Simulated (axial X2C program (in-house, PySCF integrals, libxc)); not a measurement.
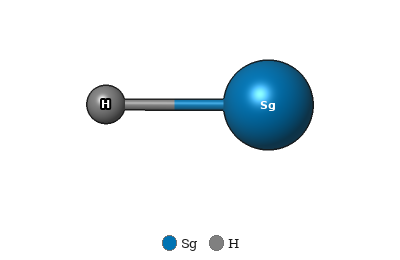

Fig. 1: The molecule at the reference distance of 1.710 Å.

**Relativistic diatomic calculation for SgH⁺**

System: SgH⁺, single determinant with Ω = 2 (not the lowest found).
Method: PBE0, two-component X2C with atomic mean-field Coulomb and Gaunt terms, Sg dyall-cv3z, H dyall-v3z (cores contracted) (axial X2C program (in-house, PySCF integrals, libxc)).

**Results in brief**

```
                 quantity                                                                 value
                  outcome                                                             converged
           bond length rₑ                                                               1.705 Å
                       ωₑ                                                             2108 cm⁻¹
    energy at the minimum                                                  −40667.11348 hartree
depth below the fragments                                                               2.18 eV
                 hardware  1 thread of Arm Neoverse V2, 24 GiB of memory available, shared host
                wall time                                                                  18 s
              peak memory                                                              0.51 GiB
```

**Remarks**

Limits: 7 of the 10 points asked for were kept.

**Input file**
```
{"zs": [106, 1], "q": 1, "bas": ["dyall-cv3z", "dyall-v3z"], "levels": ["PBE0", "HF", "r2SCAN0"], "cc": true, "r0": 1.75, "thr": -1.0, "nmax": 90, "npts": 10, "nst": 2, "ntry": 6}
```

The line is the task of a batch: nuclear charges, charge, bases, the levels to run, a first guess of the distance and further settings. This report covers PBE0 with spin-orbit coupling. The log is that of the reference distance 1.71 Å.

The run was one of a batch that the task file lists, launched with:
```bash
python <driver script> task.json out
```

**The program's output**
```
two-component X2C + atomic mean field  PBE0
basis functions 239  fitting functions 1036  grid points 5065
iter        total energy     max residual
   1     -40664.805024391     1.57e+01
   2     -40666.597584053     7.72e+00
   3     -40667.036654586     1.11e+00
   4     -40667.062990493     9.88e-01
   5     -40667.111031586     1.45e-01
   6     -40667.112087369     1.62e-01
   7     -40667.113270086     5.56e-02
   8     -40667.113395341     3.97e-02
   9     -40667.113457495     7.39e-03
  10     -40667.113467894     4.34e-03
  11     -40667.113470180     9.76e-04
  12     -40667.113470800     7.38e-04
  13     -40667.113470952     4.31e-04
  14     -40667.113470994     2.18e-04
  15     -40667.113471011     2.09e-04
  16     -40667.113471016     6.46e-05
  17     -40667.113471017     2.48e-05
  18     -40667.113471017     1.53e-05
converged
one-electron -54834.01796044  Coulomb 14828.20753283  exact exchange -157.62151821  xc functional -485.51340748  nuclear repulsion 32.80279787  atomic mean-field constant -50.97091559
```

**The points of the curve**

| R (Å) | E (hartree) | dipole (D; origin at the first atom, positive when the second is positive) | highest filled (eV) | lowest empty (eV) |
| --- | --- | --- | --- | --- |
| 1.556 | −40667.105165 | −0.67 | −13.04 | −10.71 |
| 1.607 | −40667.110174 | −0.67 | −13.03 | −10.71 |
| 1.659 | −40667.112791 | −0.66 | −13.02 | −10.71 |
| 1.710 | −40667.113471 | −0.65 | −13.00 | −10.71 |
| 1.770 | −40667.112321 | −0.64 | −12.99 | −10.72 |
| 1.830 | −40667.109544 | −0.61 | −12.98 | −10.72 |
| 1.907 | −40667.104242 | −0.57 | −12.97 | −10.73 |

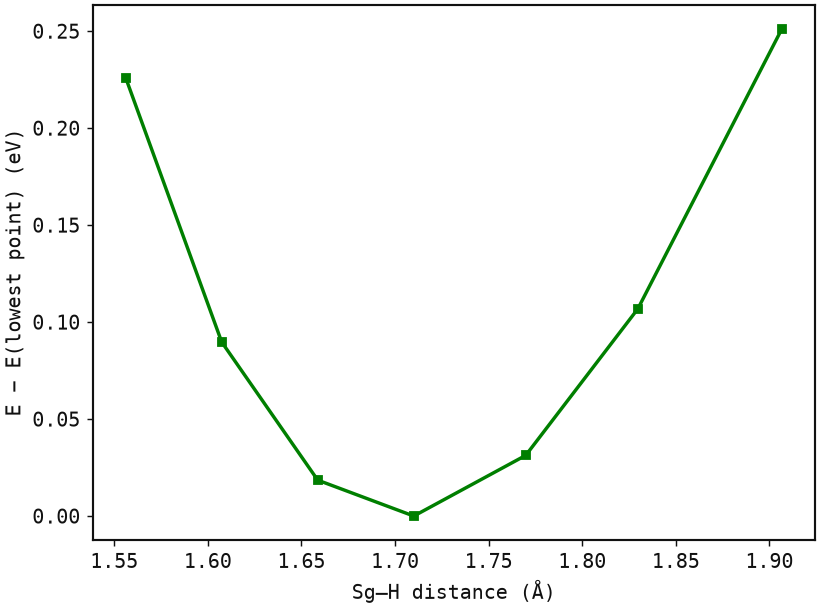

Fig. 2: Energy at 7 bond lengths, for one set of occupations held fixed; the line joins the points. A polynomial of degree 5 through 7 points gives rₑ = 1.705 Å, ωₑ = 2108 cm⁻¹, ωₑxₑ = 34 cm⁻¹ and Bₑ = 5.776 cm⁻¹. The minimum lies 2.18 eV below Sg⁺ + H, each computed as one determinant at the same level.

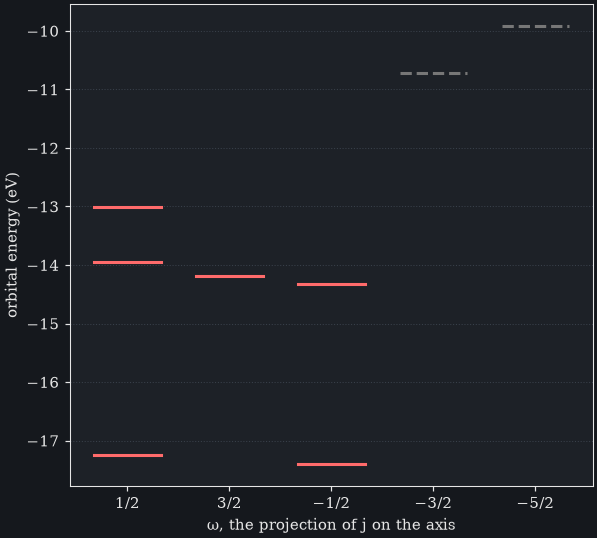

Fig. 3: Orbital energies near the frontier at 1.71 Å, filled (solid) and empty (dashed). The highest filled spinor (1/2; 49 % Sg d, 38 % Sg s) lies at −13.00 eV, the lowest empty one (−3/2; 97 % Sg d, 2 % H p) at −10.71 eV.
